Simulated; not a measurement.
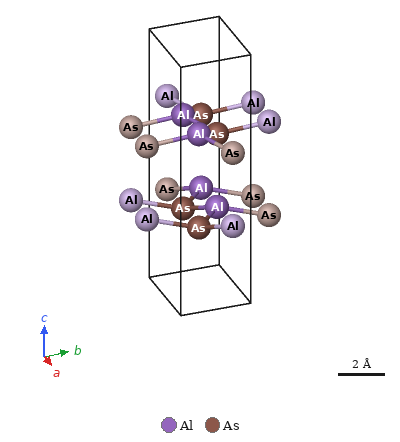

*The starting structure (ball-and-stick view of the 2 × 1 repeat of the cell, with the vacuum cut short, seen slightly off an axis; neighbours outside the cell are drawn fainter). An atom can appear more than once, as a periodic image.*

Near neighbours in the periodic cell (some may lie outside the picture): Al has 3 As at 2.38 Å; As has 3 Al at 2.38 Å.

# AlAs: geometry relaxation (part 1 of 2)

- system: AlAs (slab, 4 atoms in the cell)
- method: DFT PBE+D3(BJ), scalar-relativistic, plane waves, PAW, no spin polarisation

The input holds or restrains some coordinates. Forces given for the steps count only the free coordinates. It belongs to a series of runs on one base structure; here: bilayer, upper layer turned by 180 degrees and shifted by (0, 0).

## What the program printed
```
Warning: output.stress: scf.convergence.dr2_threshold = 1e-7 eV (the SCF's general default) is looser than the 4e-10 eV advised for a printed stress (1e-10 eV for each atom of the cell: 4). What an SCF threshold leaves in a stress goes as its square root, and in the free energy as the threshold itself, and one threshold admits the most on a small cell: of the crystals measured, under no hybrid functional and no lock of the moments, on runs that ended without the residual-converged pass, on stresses that held no estimate of that error, the worst erred by over 100 MPa in a component at 1e-7 eV an atom and by under 5 at 1e-10. Every solve of this run answers to scf.convergence.dr2_threshold, and the tensor of one is reported: a single SCF on the reported geometry and on this run's grids (its basis.xc_grid and basis.ecutrho_ratio typed), with scf.convergence.dr2_threshold at 4e-10 eV or tighter, prints it and tightens no other solve. Else set scf.convergence.dr2_threshold to 4e-10 eV or tighter. The threshold is an SCF's pass mark: one that does not reach it within its budget of iterations ends unconverged, or closes short of it on a stop that the run arms, and scf.convergence.dr2_threshold's page says what that costs each kind of run
Engine: dft, x86_64-unknown-linux-gnu
Pseudopotentials: kind: paw
Pseudopotential: Al, paw, valence charge 3, recommended cutoff 420 eV (normal), Al.paw
Pseudopotential: As, paw, valence charge 15, recommended cutoff 420 eV (normal), As.paw
Functional definition: PBE
  parameter kappa = 0.804
  parameter beta = 0.06672455060314922
  exchange = pbe_x(kappa = kappa, mu = beta*pi^2/3)
  correlation = pbe_c(beta = beta)
Crystal: 4 atoms, lattice volume = 486.403 Å³
Basis set: ecut = 420 eV, 9535 PW (Γ), exchange–correlation on 54×54×480 points (8 copies of the dense FFT grid, shifted against one another)
Bands: 22, of which v1, the nominal top of the filled ones, is band 18 counted from 1 (17 counted from 0)
Symmetry: 6 space group operations
Space group: P3m1 (ITA 156), of the structure as read, at distance tolerance 7.9e-5 Å
k-points: 19 of 144 (time reversal used)
Non-local potential: Al, projectors of the file, l = 0: 2, l = 1: 2, l = 2: 1
Non-local potential: As, projectors of the file, l = 0: 2, l = 1: 2, l = 2: 3, l = 3: 1
PAW form: soft (Blöchl's): semilocal exchange-correlation on the pseudo side does not see the compensation charge
PAW one-centre angular grid: Al, 110 points (default); XC on 64 Gauss nodes
PAW one-centre angular grid: As, 590 points (default); XC on 64 Gauss nodes
Initial density: superposition of atomic densities (neutral atoms: chi_scale 0, normalization atom), corrected by the library's trained network
Initial wavefunctions: pseudopotential atomic-orbital guess
Functional: x = pbe(κ = 0.804, μ = 0.2195149727645171), c = pbe(β = 0.06672455060314922)
SCF iter   1: F=—  HF=-10788.178119 eV  |F-HF|=—  |Δ(HF+E_count)|=         —  Δρ=1.67e-3  dr2=2.07e-1  ethr=1.77e-3  ⟨swp⟩=12.5  Hψ=2950  notcnv=0
preconditioner: auto → Resta (q_TF=auto, 1.768 Å⁻¹)  ε∞=1.8  [insulator: Δε(μ)=1.348 eV  Ē_g=7.533 eV  σ=0.020 eV  W_gap=1.00  n_scr=18 (ndim 8)  ℏωp=6.7 eV  f_vac=0.750  D(μ)=0.00/eV (n_scr^D=0)  ε∞_Penn≈1.8  vacuum switching on, ρ_ref=4.1e-3 e/Å³]
SCF iter   2: F=—  HF=-10788.196811 eV  |F-HF|=—  |Δ(HF+E_count)|=   1.87e-2  Δρ=2.40e-3  dr2=5.65e-1  ethr=5.76e-4  ⟨swp⟩=4.0  Hψ=877  notcnv=0  recentre
SCF iter   3: F=—  HF=-10788.153028 eV  |F-HF|=—  |Δ(HF+E_count)|=   4.38e-2  Δρ=8.53e-4  dr2=3.25e-2  ethr=5.76e-4  ⟨swp⟩=3.8  Hψ=832  notcnv=0
SCF iter   4: F=—  HF=-10788.149001 eV  |F-HF|=—  |Δ(HF+E_count)|=   4.03e-3  Δρ=2.95e-4  dr2=3.44e-3  ethr=9.01e-5  ⟨swp⟩=3.8  Hψ=759  notcnv=0
SCF iter   5: F=—  HF=-10788.148824 eV  |F-HF|=—  |Δ(HF+E_count)|=   1.77e-4  Δρ=9.29e-5  dr2=2.44e-4  ethr=9.56e-6  ⟨swp⟩=2.1  Hψ=742  notcnv=0
SCF iter   6: F=—  HF=-10788.148861 eV  |F-HF|=—  |Δ(HF+E_count)|=   3.67e-5  Δρ=3.09e-5  dr2=7.14e-6  ethr=6.79e-7  ⟨swp⟩=2.6  Hψ=566  notcnv=0
SCF iter   7: F=—  HF=-10788.148865 eV  |F-HF|=—  |Δ(HF+E_count)|=   4.38e-6  Δρ=1.27e-5  dr2=5.23e-6  ethr=6.94e-9  ⟨swp⟩=20.3  Hψ=4955  notcnv=0
SCF iter   8: F=-10788.148864 eV  HF=-10788.148865 eV  |F-HF|=9.05e-7  |Δ(HF+E_count)|=   1.37e-7  Δρ=6.24e-6  dr2=1.31e-6  ethr=6.94e-9  ⟨swp⟩=11.9  Hψ=3462  notcnv=0
SCF 1 converged in 8 iterations: F = -10788.148864 eV  dr2 = 1.31e-6
  greatest PAW one-centre occupation: 0.999 electrons in one spin orbital (limit 2), on the As atom at site 3 (counted from 0), in its partial waves of l = 2
relax step   1: F+E_penalty+E_count = -10788.14886424 eV  Δ(F+E_penalty+E_count) = +0.000e0 eV  max|allowed force component| = 3.891e-1 eV/Å  Δτ_max = 0.0000 Å  (8 SCF iters, dr2 threshold 2.50e-6 eV, accepted)
Initial density: handed on by an earlier stage of this run
Initial wavefunctions: those handed on with the density
iter 1 solved again at ethr=5.46e-4 eV; its pass at ethr=3.10e-3 eV (dr2=1.96e-1 eV) is discarded
SCF iter   1: F=—  HF=-10788.304779 eV  |F-HF|=—  |Δ(HF+E_count)|=         —  Δρ=4.07e-3  dr2=2.04e-1  ethr=5.46e-4  ⟨swp⟩=1.9  Hψ=2343  notcnv=0
preconditioner: auto → Resta (q_TF=auto, 1.768 Å⁻¹)  ε∞=1.8  [insulator: Δε(μ)=1.019 eV  Ē_g=7.590 eV  σ=0.020 eV  W_gap=1.00  n_scr=18 (ndim 8)  ℏωp=6.7 eV  f_vac=0.762  D(μ)=0.00/eV (n_scr^D=0)  ε∞_Penn≈1.8  vacuum switching on, ρ_ref=4.2e-3 e/Å³]
SCF iter   2: F=—  HF=-10788.302781 eV  |F-HF|=—  |Δ(HF+E_count)|=   2.00e-3  Δρ=2.17e-3  dr2=2.22e-1  ethr=5.46e-4  ⟨swp⟩=4.9  Hψ=1006  notcnv=0
SCF iter   3: F=—  HF=-10788.293632 eV  |F-HF|=—  |Δ(HF+E_count)|=   9.15e-3  Δρ=1.75e-3  dr2=9.51e-2  ethr=5.46e-4  ⟨swp⟩=3.8  Hψ=927  notcnv=0
SCF iter   4: F=—  HF=-10788.287140 eV  |F-HF|=—  |Δ(HF+E_count)|=   6.49e-3  Δρ=1.10e-3  dr2=8.41e-3  ethr=2.64e-4  ⟨swp⟩=2.8  Hψ=620  notcnv=0
SCF iter   5: F=—  HF=-10788.288802 eV  |F-HF|=—  |Δ(HF+E_count)|=   1.66e-3  Δρ=2.59e-4  dr2=3.43e-4  ethr=2.34e-5  ⟨swp⟩=3.1  Hψ=714  notcnv=0
SCF iter   6: F=—  HF=-10788.288974 eV  |F-HF|=—  |Δ(HF+E_count)|=   1.72e-4  Δρ=4.40e-5  dr2=1.83e-5  ethr=9.53e-7  ⟨swp⟩=2.6  Hψ=599  notcnv=0
SCF iter   7: F=-10788.288985 eV  HF=-10788.288986 eV  |F-HF|=8.20e-7  |Δ(HF+E_count)|=   1.20e-5  Δρ=1.29e-5  dr2=2.28e-6  ethr=2.63e-8  ⟨swp⟩=21.3  Hψ=5059  notcnv=0
SCF 2 converged in 7 iterations: F = -10788.288985 eV  dr2 = 2.28e-6
relax step   2: F+E_penalty+E_count = -10788.28898501 eV  Δ(F+E_penalty+E_count) = -1.401e-1 eV  max|allowed force component| = 4.351e-1 eV/Å  Δτ_max = 0.1948 Å  (7 SCF iters, dr2 threshold 9.46e-6 eV, accepted)
iter 1 solved again at ethr=5.86e-4 eV; its pass at ethr=3.10e-3 eV (dr2=2.11e-1 eV) is discarded
SCF iter   1: F=—  HF=-10788.400506 eV  |F-HF|=—  |Δ(HF+E_count)|=         —  Δρ=4.25e-3  dr2=2.21e-1  ethr=5.86e-4  ⟨swp⟩=1.9  Hψ=2369  notcnv=0
preconditioner: auto → Resta (q_TF=auto, 1.768 Å⁻¹)  ε∞=1.8  [insulator: Δε(μ)=0.848 eV  Ē_g=7.763 eV  σ=0.020 eV  W_gap=1.00  n_scr=18 (ndim 8)  ℏωp=6.7 eV  f_vac=0.772  D(μ)=0.00/eV (n_scr^D=0)  ε∞_Penn≈1.8  vacuum switching on, ρ_ref=4.4e-3 e/Å³]
SCF iter   2: F=—  HF=-10788.385494 eV  |F-HF|=—  |Δ(HF+E_count)|=   1.50e-2  Δρ=2.05e-3  dr2=1.59e-1  ethr=5.86e-4  ⟨swp⟩=4.6  Hψ=953  notcnv=0
SCF iter   3: F=—  HF=-10788.385698 eV  |F-HF|=—  |Δ(HF+E_count)|=   2.05e-4  Δρ=1.81e-3  dr2=1.43e-1  ethr=4.43e-4  ⟨swp⟩=4.3  Hψ=880  notcnv=0
SCF iter   4: F=—  HF=-10788.375736 eV  |F-HF|=—  |Δ(HF+E_count)|=   9.96e-3  Δρ=1.10e-3  dr2=1.44e-2  ethr=3.98e-4  ⟨swp⟩=2.3  Hψ=655  notcnv=0
SCF iter   5: F=—  HF=-10788.376475 eV  |F-HF|=—  |Δ(HF+E_count)|=   7.39e-4  Δρ=3.23e-4  dr2=1.13e-3  ethr=4.00e-5  ⟨swp⟩=3.2  Hψ=680  notcnv=0
SCF iter   6: F=—  HF=-10788.376728 eV  |F-HF|=—  |Δ(HF+E_count)|=   2.53e-4  Δρ=5.04e-5  dr2=1.85e-5  ethr=3.14e-6  ⟨swp⟩=2.1  Hψ=581  notcnv=0
SCF iter   7: F=-10788.376740 eV  HF=-10788.376742 eV  |F-HF|=1.80e-6  |Δ(HF+E_count)|=   1.30e-5  Δρ=1.37e-5  dr2=3.07e-6  ethr=3.29e-8  ⟨swp⟩=22.3  Hψ=5506  notcnv=0
SCF 3 converged in 7 iterations: F = -10788.376740 eV  dr2 = 3.07e-6
relax step   3: F+E_penalty+E_count = -10788.37673974 eV  Δ(F+E_penalty+E_count) = -8.775e-2 eV  max|allowed force component| = 5.164e-1 eV/Å  Δτ_max = 0.1947 Å  (7 SCF iters, dr2 threshold 1.18e-5 eV, accepted)
SCF iter   1: F=—  HF=-10788.520203 eV  |F-HF|=—  |Δ(HF+E_count)|=         —  Δρ=1.72e-3  dr2=1.97e-2  ethr=2.62e-3  ⟨swp⟩=6.5  Hψ=1589  notcnv=0
preconditioner: auto → Resta (q_TF=auto, 1.768 Å⁻¹)  ε∞=1.7  [insulator: Δε(μ)=0.880 eV  Ē_g=7.865 eV  σ=0.020 eV  W_gap=1.00  n_scr=18 (ndim 8)  ℏωp=6.7 eV  f_vac=0.775  D(μ)=0.00/eV (n_scr^D=0)  ε∞_Penn≈1.7  vacuum switching on, ρ_ref=4.5e-3 e/Å³]
SCF iter   2: F=—  HF=-10788.519716 eV  |F-HF|=—  |Δ(HF+E_count)|=   4.87e-4  Δρ=8.73e-4  dr2=1.59e-2  ethr=5.48e-5  ⟨swp⟩=4.2  Hψ=964  notcnv=0
SCF iter   3: F=—  HF=-10788.522022 eV  |F-HF|=—  |Δ(HF+E_count)|=   2.31e-3  Δρ=7.84e-4  dr2=3.35e-2  ethr=4.41e-5  ⟨swp⟩=4.3  Hψ=714  notcnv=0
SCF iter   4: F=—  HF=-10788.519452 eV  |F-HF|=—  |Δ(HF+E_count)|=   2.57e-3  Δρ=2.09e-4  dr2=4.57e-4  ethr=4.41e-5  ⟨swp⟩=3.9  Hψ=757  notcnv=0
SCF iter   5: F=-10788.519519 eV  HF=-10788.519515 eV  |F-HF|=4.39e-6  |Δ(HF+E_count)|=   6.27e-5  Δρ=5.47e-5  dr2=2.20e-5  ethr=2.78e-7  ⟨swp⟩=20.6  Hψ=5707  notcnv=0
SCF 4 converged in 5 iterations: F = -10788.519519 eV  dr2 = 2.20e-5
  Residual-converged pass: ⟨swp⟩=1.1  Hψ=495  notcnv=0  max |occ|·‖R‖ = 7.1e-9 eV (tolerance 1.0e-8 eV)  dr2=2.20e-5  dr2_onsite=1.19e-6  max |Δocc| = 3.5e-225
  greatest PAW one-centre occupation: 0.999 electrons in one spin orbital (limit 2), on the As atom at site 1 (counted from 0), in its partial waves of l = 2
relax step   4: F+E_penalty+E_count = -10788.51951920 eV  Δ(F+E_penalty+E_count) = -1.428e-1 eV  max|allowed force component| = 7.840e-1 eV/Å  Δτ_max = 0.1884 Å  (5 SCF iters, dr2 threshold 1.00e-4 eV, accepted)
SCF iter   1: F=—  HF=-10788.830961 eV  |F-HF|=—  |Δ(HF+E_count)|=         —  Δρ=2.03e-3  dr2=2.11e-1  ethr=5.59e-4  ⟨swp⟩=8.1  Hψ=1961  notcnv=0
preconditioner: auto → Resta (q_TF=auto, 1.768 Å⁻¹)  ε∞=1.7  [insulator: Δε(μ)=0.941 eV  Ē_g=8.011 eV  σ=0.020 eV  W_gap=1.00  n_scr=18 (ndim 8)  ℏωp=6.7 eV  f_vac=0.779  D(μ)=0.00/eV (n_scr^D=0)  ε∞_Penn≈1.7  vacuum switching on, ρ_ref=4.7e-3 e/Å³]
SCF iter   2: F=—  HF=-10788.873865 eV  |F-HF|=—  |Δ(HF+E_count)|=   4.29e-2  Δρ=2.55e-3  dr2=5.43e-1  ethr=5.59e-4  ⟨swp⟩=4.5  Hψ=841  notcnv=0  recentre
SCF iter   3: F=—  HF=-10788.811826 eV  |F-HF|=—  |Δ(HF+E_count)|=   6.20e-2  Δρ=9.35e-4  dr2=5.93e-3  ethr=5.59e-4  ⟨swp⟩=4.5  Hψ=808  notcnv=0
SCF iter   4: F=—  HF=-10788.812068 eV  |F-HF|=—  |Δ(HF+E_count)|=   2.42e-4  Δρ=1.95e-4  dr2=1.99e-3  ethr=1.65e-5  ⟨swp⟩=3.2  Hψ=959  notcnv=0
SCF iter   5: F=—  HF=-10788.811805 eV  |F-HF|=—  |Δ(HF+E_count)|=   2.63e-4  Δρ=8.24e-5  dr2=2.04e-4  ethr=5.54e-6  ⟨swp⟩=2.7  Hψ=633  notcnv=0
SCF iter   6: F=-10788.811772 eV  HF=-10788.811797 eV  |F-HF|=2.56e-5  |Δ(HF+E_count)|=   7.57e-6  Δρ=2.91e-5  dr2=3.09e-5  ethr=2.78e-7  ⟨swp⟩=20.3  Hψ=5304  notcnv=0
SCF 5 converged in 6 iterations: F = -10788.811772 eV  dr2 = 3.09e-5
  Residual-converged pass: ⟨swp⟩=1.1  Hψ=495  notcnv=0  max |occ|·‖R‖ = 7.1e-9 eV (tolerance 1.0e-8 eV)  dr2=3.09e-5  dr2_onsite=2.00e-7  max |Δocc| = 0.0e0
relax step   5: F+E_penalty+E_count = -10788.81177174 eV  Δ(F+E_penalty+E_count) = -2.923e-1 eV  max|allowed force component| = 1.256e0 eV/Å  Δτ_max = 0.1956 Å  (6 SCF iters, dr2 threshold 1.00e-4 eV, accepted)
iter 1 solved again at ethr=6.41e-4 eV; its pass at ethr=3.10e-3 eV (dr2=2.31e-1 eV) is discarded
SCF iter   1: F=—  HF=-10789.206338 eV  |F-HF|=—  |Δ(HF+E_count)|=         —  Δρ=2.07e-3  dr2=2.31e-1  ethr=6.41e-4  ⟨swp⟩=2.0  Hψ=2440  notcnv=0
preconditioner: auto → Resta (q_TF=auto, 1.768 Å⁻¹)  ε∞=1.7  [insulator: Δε(μ)=1.223 eV  Ē_g=8.132 eV  σ=0.020 eV  W_gap=1.00  n_scr=18 (ndim 8)  ℏωp=6.7 eV  f_vac=0.781  D(μ)=0.00/eV (n_scr^D=0)  ε∞_Penn≈1.7  vacuum switching on, ρ_ref=4.8e-3 e/Å³]
SCF iter   2: F=—  HF=-10789.248929 eV  |F-HF|=—  |Δ(HF+E_count)|=   4.26e-2  Δρ=2.71e-3  dr2=5.48e-1  ethr=6.41e-4  ⟨swp⟩=4.9  Hψ=920  notcnv=0  recentre
SCF iter   3: F=—  HF=-10789.184327 eV  |F-HF|=—  |Δ(HF+E_count)|=   6.46e-2  Δρ=9.66e-4  dr2=7.33e-3  ethr=6.41e-4  ⟨swp⟩=4.2  Hψ=839  notcnv=0
SCF iter   4: F=—  HF=-10789.184870 eV  |F-HF|=—  |Δ(HF+E_count)|=   5.43e-4  Δρ=1.46e-4  dr2=2.17e-4  ethr=2.04e-5  ⟨swp⟩=3.3  Hψ=818  notcnv=0
SCF iter   5: F=-10789.184844 eV  HF=-10789.184846 eV  |F-HF|=1.75e-6  |Δ(HF+E_count)|=   2.44e-5  Δρ=4.75e-5  dr2=2.33e-5  ethr=2.78e-7  ⟨swp⟩=19.3  Hψ=5589  notcnv=0
SCF 6 converged in 5 iterations: F = -10789.184844 eV  dr2 = 2.33e-5
relax step   6: F+E_penalty+E_count = -10789.18484389 eV  Δ(F+E_penalty+E_count) = -3.731e-1 eV  max|allowed force component| = 1.284e0 eV/Å  Δτ_max = 0.1950 Å  (5 SCF iters, dr2 threshold 1.00e-4 eV, accepted)
iter 1 solved again at ethr=5.08e-4 eV; its pass at ethr=3.10e-3 eV (dr2=1.83e-1 eV) is discarded
SCF iter   1: F=—  HF=-10789.478672 eV  |F-HF|=—  |Δ(HF+E_count)|=         —  Δρ=2.26e-3  dr2=1.83e-1  ethr=5.08e-4  ⟨swp⟩=2.0  Hψ=2458  notcnv=0
preconditioner: auto → Resta (q_TF=auto, 1.768 Å⁻¹)  ε∞=1.7  [insulator: Δε(μ)=1.309 eV  Ē_g=8.158 eV  σ=0.020 eV  W_gap=1.00  n_scr=18 (ndim 8)  ℏωp=6.7 eV  f_vac=0.782  D(μ)=0.00/eV (n_scr^D=0)  ε∞_Penn≈1.7  vacuum switching on, ρ_ref=4.8e-3 e/Å³]
SCF iter   2: F=—  HF=-10789.509674 eV  |F-HF|=—  |Δ(HF+E_count)|=   3.10e-2  Δρ=2.59e-3  dr2=4.30e-1  ethr=5.08e-4  ⟨swp⟩=4.8  Hψ=820  notcnv=0  recentre
SCF iter   3: F=—  HF=-10789.461664 eV  |F-HF|=—  |Δ(HF+E_count)|=   4.80e-2  Δρ=1.23e-3  dr2=1.77e-2  ethr=5.08e-4  ⟨swp⟩=4.3  Hψ=798  notcnv=0
SCF iter   4: F=—  HF=-10789.461659 eV  |F-HF|=—  |Δ(HF+E_count)|=   5.36e-6  Δρ=3.29e-4  dr2=6.56e-4  ethr=4.92e-5  ⟨swp⟩=3.8  Hψ=831  notcnv=0
SCF iter   5: F=—  HF=-10789.461829 eV  |F-HF|=—  |Δ(HF+E_count)|=   1.70e-4  Δρ=8.53e-5  dr2=3.78e-5  ethr=1.82e-6  ⟨swp⟩=3.0  Hψ=676  notcnv=0
SCF iter   6: F=-10789.461856 eV  HF=-10789.461854 eV  |F-HF|=1.34e-6  |Δ(HF+E_count)|=   2.57e-5  Δρ=2.46e-5  dr2=4.42e-6  ethr=1.05e-7  ⟨swp⟩=21.8  Hψ=5446  notcnv=0
SCF 7 converged in 6 iterations: F = -10789.461856 eV  dr2 = 4.42e-6
relax step   7: F+E_penalty+E_count = -10789.46185575 eV  Δ(F+E_penalty+E_count) = -2.770e-1 eV  max|allowed force component| = 3.886e-1 eV/Å  Δτ_max = 0.1997 Å  (6 SCF iters, dr2 threshold 1.00e-4 eV, accepted)
SCF iter   1: F=—  HF=-10789.500421 eV  |F-HF|=—  |Δ(HF+E_count)|=         —  Δρ=1.59e-3  dr2=1.13e-2  ethr=1.94e-3  ⟨swp⟩=5.3  Hψ=1360  notcnv=0
preconditioner: auto → Resta (q_TF=auto, 1.768 Å⁻¹)  ε∞=1.7  [insulator: Δε(μ)=1.220 eV  Ē_g=8.008 eV  σ=0.020 eV  W_gap=1.00  n_scr=18 (ndim 8)  ℏωp=6.7 eV  f_vac=0.779  D(μ)=0.00/eV (n_scr^D=0)  ε∞_Penn≈1.7  vacuum switching on, ρ_ref=4.7e-3 e/Å³]
SCF iter   2: F=—  HF=-10789.497821 eV  |F-HF|=—  |Δ(HF+E_count)|=   2.60e-3  Δρ=7.53e-4  dr2=2.74e-3  ethr=3.15e-5  ⟨swp⟩=3.4  Hψ=990  notcnv=0
SCF iter   3: F=—  HF=-10789.498430 eV  |F-HF|=—  |Δ(HF+E_count)|=   6.09e-4  Δρ=3.86e-4  dr2=4.71e-3  ethr=7.61e-6  ⟨swp⟩=3.6  Hψ=803  notcnv=0
SCF iter   4: F=—  HF=-10789.498126 eV  |F-HF|=—  |Δ(HF+E_count)|=   3.03e-4  Δρ=1.93e-4  dr2=1.37e-3  ethr=7.61e-6  ⟨swp⟩=2.8  Hψ=622  notcnv=0
SCF iter   5: F=—  HF=-10789.497996 eV  |F-HF|=—  |Δ(HF+E_count)|=   1.30e-4  Δρ=7.44e-5  dr2=2.17e-5  ethr=3.80e-6  ⟨swp⟩=2.5  Hψ=581  notcnv=0
SCF iter   6: F=-10789.497999 eV  HF=-10789.497999 eV  |F-HF|=7.50e-7  |Δ(HF+E_count)|=   3.08e-6  Δρ=2.25e-5  dr2=4.55e-6  ethr=3.84e-8  ⟨swp⟩=20.8  Hψ=5155  notcnv=0
SCF 8 converged in 6 iterations: F = -10789.497999 eV  dr2 = 4.55e-6
relax step   8: F+E_penalty+E_count = -10789.49799864 eV  Δ(F+E_penalty+E_count) = -3.614e-2 eV  max|allowed force component| = 1.665e-1 eV/Å  Δτ_max = 0.0773 Å  (6 SCF iters, dr2 threshold 1.38e-5 eV, accepted)
SCF iter   1: F=—  HF=-10789.502564 eV  |F-HF|=—  |Δ(HF+E_count)|=         —  Δρ=5.13e-4  dr2=1.25e-3  ethr=2.15e-5  ⟨swp⟩=4.3  Hψ=1234  notcnv=0
preconditioner: auto → Resta (q_TF=auto, 1.768 Å⁻¹)  ε∞=1.7  [insulator: Δε(μ)=1.272 eV  Ē_g=8.087 eV  σ=0.020 eV  W_gap=1.00  n_scr=18 (ndim 8)  ℏωp=6.7 eV  f_vac=0.781  D(μ)=0.00/eV (n_scr^D=0)  ε∞_Penn≈1.7  vacuum switching on, ρ_ref=4.7e-3 e/Å³]
SCF iter   2: F=—  HF=-10789.502177 eV  |F-HF|=—  |Δ(HF+E_count)|=   3.87e-4  Δρ=2.31e-4  dr2=1.77e-4  ethr=3.47e-6  ⟨swp⟩=2.9  Hψ=809  notcnv=0
SCF iter   3: F=—  HF=-10789.502169 eV  |F-HF|=—  |Δ(HF+E_count)|=   7.98e-6  Δρ=8.11e-5  dr2=4.91e-5  ethr=4.93e-7  ⟨swp⟩=3.0  Hψ=696  notcnv=0
SCF iter   4: F=—  HF=-10789.502165 eV  |F-HF|=—  |Δ(HF+E_count)|=   4.12e-6  Δρ=2.40e-5  dr2=1.47e-5  ethr=1.36e-7  ⟨swp⟩=2.9  Hψ=649  notcnv=0
SCF iter   5: F=—  HF=-10789.502165 eV  |F-HF|=—  |Δ(HF+E_count)|=   5.72e-7  Δρ=1.43e-5  dr2=1.01e-5  ethr=4.08e-8  ⟨swp⟩=2.9  Hψ=615  notcnv=0
SCF iter   6: F=-10789.502163 eV  HF=-10789.502164 eV  |F-HF|=5.40e-7  |Δ(HF+E_count)|=   9.78e-7  Δρ=5.82e-6  dr2=7.11e-7  ethr=7.05e-9  ⟨swp⟩=15.9  Hψ=4589  notcnv=0
SCF 9 converged in 6 iterations: F = -10789.502163 eV  dr2 = 7.11e-7
relax step   9: F+E_penalty+E_count = -10789.50216303 eV  Δ(F+E_penalty+E_count) = -4.164e-3 eV  max|allowed force component| = 2.673e-2 eV/Å  Δτ_max = 0.0250 Å  (6 SCF iters, dr2 threshold 2.54e-6 eV, accepted)
SCF iter   1: F=—  HF=-10789.502352 eV  |F-HF|=—  |Δ(HF+E_count)|=         —  Δρ=6.60e-5  dr2=3.27e-5  ethr=4.37e-7  ⟨swp⟩=3.1  Hψ=1111  notcnv=0
preconditioner: auto → Resta (q_TF=auto, 1.768 Å⁻¹)  ε∞=1.7  [insulator: Δε(μ)=1.269 eV  Ē_g=8.075 eV  σ=0.020 eV  W_gap=1.00  n_scr=18 (ndim 8)  ℏωp=6.7 eV  f_vac=0.780  D(μ)=0.00/eV (n_scr^D=0)  ε∞_Penn≈1.7  vacuum switching on, ρ_ref=4.7e-3 e/Å³]
SCF iter   2: F=—  HF=-10789.502242 eV  |F-HF|=—  |Δ(HF+E_count)|=   1.09e-4  Δρ=2.87e-5  dr2=5.70e-6  ethr=9.09e-8  ⟨swp⟩=3.1  Hψ=747  notcnv=0
SCF iter   3: F=—  HF=-10789.502242 eV  |F-HF|=—  |Δ(HF+E_count)|=   7.60e-7  Δρ=1.59e-5  dr2=2.89e-6  ethr=1.58e-8  ⟨swp⟩=2.9  Hψ=622  notcnv=0
SCF iter   4: F=—  HF=-10789.502242 eV  |F-HF|=—  |Δ(HF+E_count)|=   8.80e-8  Δρ=9.15e-6  dr2=3.89e-6  ethr=8.02e-9  ⟨swp⟩=2.4  Hψ=593  notcnv=0
SCF iter   5: F=—  HF=-10789.502241 eV  |F-HF|=—  |Δ(HF+E_count)|=   3.80e-7  Δρ=3.28e-6  dr2=1.11e-7  ethr=8.02e-9  ⟨swp⟩=2.3  Hψ=550  notcnv=0
SCF iter   6: F=-10789.502241 eV  HF=-10789.502241 eV  |F-HF|=1.17e-8  |Δ(HF+E_count)|=   2.11e-8  Δρ=9.85e-7  dr2=1.59e-8  ethr=2.78e-10  ⟨swp⟩=14.8  Hψ=3686  notcnv=0
SCF 10 converged in 6 iterations: F = -10789.502241 eV  dr2 = 1.59e-8
relax step  10: F+E_penalty+E_count = -10789.50224128 eV  Δ(F+E_penalty+E_count) = -7.825e-5 eV  max|allowed force component| = 1.257e-3 eV/Å  Δτ_max = 0.0032 Å  (6 SCF iters, accepted)
```

Timing: the PBE+D3(BJ) relaxation behind this (4 atoms in its input) took 76 s of wall time on one thread of AMD EPYC 9R45 (Zen 5), with a peak memory of 0.67 GiB. The command was `dft run input.yaml --threads 1 --pin off --max-ram 2560MiB --backend cpu --events-out ev --progress --plain --runs-dir out`. The host was shared with other jobs. The program was a development build.
